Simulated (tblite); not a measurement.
# C2H3BFN (SMILES CB(F)C#N): IPEA1-xTB

Aim: the vertical ionisation energy of C2H3BFN at IPEA1-xTB, from 2 runs. 

Program for the calculation: tblite 0.8.0.

31 further runs of the same task are left out: 31 set aside as unsound or not needed.

**1. The structure to begin with**

C2H3BFN: 8 atoms, total charge 0, spin state singlet. SMILES: `CB(F)C#N`. Geometry: relaxed at GFN2-xTB.

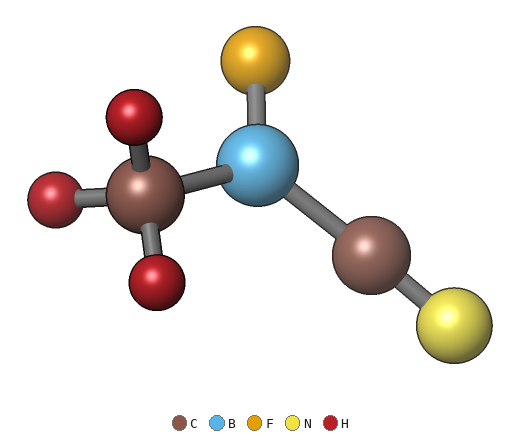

Viewed from a chosen angle; carbon brown, boron blue, fluorine amber, nitrogen yellow, hydrogen red.

**2. Energy and gradient at IPEA1-xTB**

job.py reads:

```python
"""IPEA1-xTB energy and gradient"""
import json
import numpy as np
from tblite.interface import Calculator

symbols = ["C", "B", "F", "C", "N", "H", "H", "H"]
numbers = np.array([6, 5, 9, 6, 7, 1, 1, 1])
positions = np.array([
    [-0.371200, -0.626100, 0.740440],
    [0.525330, 0.014880, -0.381790],
    [1.661080, -0.559100, -0.723150],
    [0.127070, 1.312480, -1.104400],
    [-0.207500, 2.284470, -1.613910],
    [-1.289130, -0.080030, 0.935730],
    [-0.633000, -1.649740, 0.473700],
    [0.187340, -0.696860, 1.673380],
]) / 0.5291772

calculator = Calculator("IPEA1-xTB", numbers, positions, charge=0, uhf=0)
calculator.set("accuracy", 0.1)
calculator.add("spin-polarization", 1.0)
wfn = calculator.singlepoint()

print(f"Energy: {wfn.get('energy') * 627.5095:.8f} kcal/mol")
eps = np.atleast_2d(wfn.get("orbital-energies")) * 27.211386
occ = np.atleast_2d(wfn.get("orbital-occupations"))
filled = occ.sum(axis=0) if eps.shape[0] == 1 else occ[0]
homo = np.nonzero(filled > 0.5)[0].max()
print("  MO   occupation   energy/eV")
for i in range(max(0, homo - 4), min(eps.shape[1], homo + 5)):
    print(f"{i + 1:4d} {filled[i]:10.4f} {eps[0, i]:12.4f}")
mu = wfn.get("dipole") * 2.541746
print(f"|mu|: {np.linalg.norm(mu):.4f} D, components " + " ".join(f"{c:.4f}" for c in mu))
q = wfn.get("charges")
g = wfn.get("gradient")
print("atom     charge      dE/dx        dE/dy        dE/dz   (Eh/bohr)")
for i, s in enumerate(symbols):
    print(f"{s:<2}{i + 1:<3} {q[i]:9.4f} {g[i, 0]:12.7f} {g[i, 1]:12.7f} {g[i, 2]:12.7f}")
print(f"gradient norm {np.linalg.norm(g):.6f} Eh/bohr")
out = {k: np.asarray(wfn.get(k)).tolist() for k in ("energy", "gradient", "charges", "dipole", "orbital-energies", "orbital-occupations")}
out.update(symbols=symbols, positions=(positions * 0.529177210903).tolist())
json.dump(out, open("results.json", "w"))
```

Launch:

```sh
$ python job.py
```

The program printed:

```text
------------------------------------------------------------
  cycle        total energy    energy error   density error
------------------------------------------------------------
      1     -16.83075040746  -1.7107880E+01   4.2414438E-01
      2     -16.72128679499   1.0946361E-01   3.7928765E-01
      3     -17.09969151725  -3.7840472E-01   2.1847186E-01
      4     -17.27652342248  -1.7683191E-01   5.7264379E-02
      5     -17.29122457422  -1.4701152E-02   1.1989614E-02
      6     -17.29185330984  -6.2873562E-04   5.3914175E-03
      7     -17.29199452927  -1.4121943E-04   5.8498091E-04
      8     -17.29199515693  -6.2765363E-07   1.7336307E-04
      9     -17.29199534048  -1.8355119E-07   1.3098497E-05
     10     -17.29199534163  -1.1563905E-09   5.4144616E-06
     11     -17.29199534178  -1.4612311E-10   1.1692997E-06
------------------------------------------------------------

 total:                                   0.007 sec
Energy: -10850.89135092 kcal/mol
  MO   occupation   energy/eV
   9     1.0000     -15.4460
  10     1.0000     -15.0997
  11     1.0000     -15.0195
  12     1.0000     -14.8057
  13     1.0000     -13.5782
  14     0.0000      -8.4663
  15     0.0000      -6.4987
  16     0.0000      -5.8355
  17     0.0000      -5.0450
|mu|: 3.9259 D, components -0.5943 -2.8667 2.6157
atom     charge      dE/dx        dE/dy        dE/dz   (Eh/bohr)
C 1     -0.0933   -0.0030832   -0.0020694    0.0044065
B 2      0.1195    0.0009513    0.0021090   -0.0028441
F 3     -0.1084   -0.0014258    0.0001129    0.0010700
C 4      0.1049   -0.0030244   -0.0034357    0.0046869
N 5     -0.2097    0.0016281   -0.0038743    0.0019690
H 6      0.0445    0.0059904   -0.0021906   -0.0023895
H 7      0.0709    0.0022441    0.0078139    0.0004223
H 8      0.0716   -0.0032806    0.0015340   -0.0073212
gradient norm 0.017137 Eh/bohr
```

Run time: 0.16 s. Hardware: 1 thread of Intel Xeon at 2.70GHz, shared host.

**3. The doublet cation**

start.xyz reads:

```xyz
8

C     -0.371200    -0.626100     0.740440
B      0.525330     0.014880    -0.381790
F      1.661080    -0.559100    -0.723150
C      0.127070     1.312480    -1.104400
N     -0.207500     2.284470    -1.613910
H     -1.289130    -0.080030     0.935730
H     -0.633000    -1.649740     0.473700
H      0.187340    -0.696860     1.673380
```

script.py reads:

```python
import json
import numpy as np
from ase.io import read
from tblite.ase import TBLite
from ase.units import kcal, mol as mol_
from ase.units import Debye

system = read("start.xyz")
start = system.get_positions()

system.calc = TBLite(
    method="IPEA1-xTB",
    charge=1,
    multiplicity=2,
    accuracy=0.1,
    spin_polarization=1.0,
    verbosity=0,
)
print(f"E: {system.get_potential_energy() / (kcal / mol_):.6f} kcal/mol")
print(f"Dipole: {np.linalg.norm(system.get_dipole_moment()) / Debye:.4f} D")
for a, q in zip(system, system.get_charges()):
    print(f"{a.symbol}{a.index + 1} {q:+.4f}")
print("Forces (eV/angstrom):")
for a, F in zip(system, system.get_forces()):
    print(f"{a.symbol:<2} {F[0]:11.6f} {F[1]:11.6f} {F[2]:11.6f}")
json.dump(dict(energy=system.get_potential_energy(), forces=system.get_forces().tolist(), dipole=system.get_dipole_moment().tolist(), charges=system.get_charges().tolist(),
               symbols=system.get_chemical_symbols(), start=start.tolist(), final=system.positions.tolist()), open("results.json", "w"))
```

Launch:

```sh
$ python script.py
```

The program printed:

```text
E: -10471.361875 kcal/mol
Dipole: 1.9762 D
C1 -0.0047
B2 +0.2520
F3 +0.0280
C4 +0.2057
N5 +0.0184
H6 +0.1328
H7 +0.1841
H8 +0.1838
Forces (eV/angstrom):
C    -1.157271    0.328387    0.528776
B     2.478506   -1.646729   -0.420409
F    -1.364577    0.775817    0.335301
C    -1.127581    1.609329   -0.440529
N     0.653466   -1.221988    0.470613
H    -0.304580    0.120822    0.114990
H     0.090332   -0.356280   -0.766565
H     0.731706    0.390642    0.177823
```

Run time: 1.1 s. Hardware: 1 thread of Intel Xeon at 2.70GHz, shared host.

**4. Outcome**

At IPEA1-xTB:

```
                                          quantity         value
                     singlet C2H3BFN: total energy  -17.29200 Eh
                    singlet C2H3BFN: dipole moment        3.93 D
                      singlet C2H3BFN: HOMO energy     -13.58 eV
                      singlet C2H3BFN: LUMO energy      -8.47 eV
                    singlet C2H3BFN: HOMO–LUMO gap       5.11 eV
         singlet C2H3BFN: largest force on an atom    0.420 eV/Å
                      doublet cation: total energy  -16.68718 Eh
          doublet cation: largest force on an atom    3.005 eV/Å
vertical ionisation energy (to the doublet cation)     16.458 eV
```

In words: The vertical ionisation energy comes to 16.46 eV (380 kcal/mol). The largest force (singlet C2H3BFN) is 0.42 eV/Å: the shape isn't a stationary point for this species at this level. No empirical shift is applied, and without it xTB methods put this difference several eV too high. Mulliken charges (singlet C2H3BFN) run from -0.21 on N5 to +0.12 on B2.
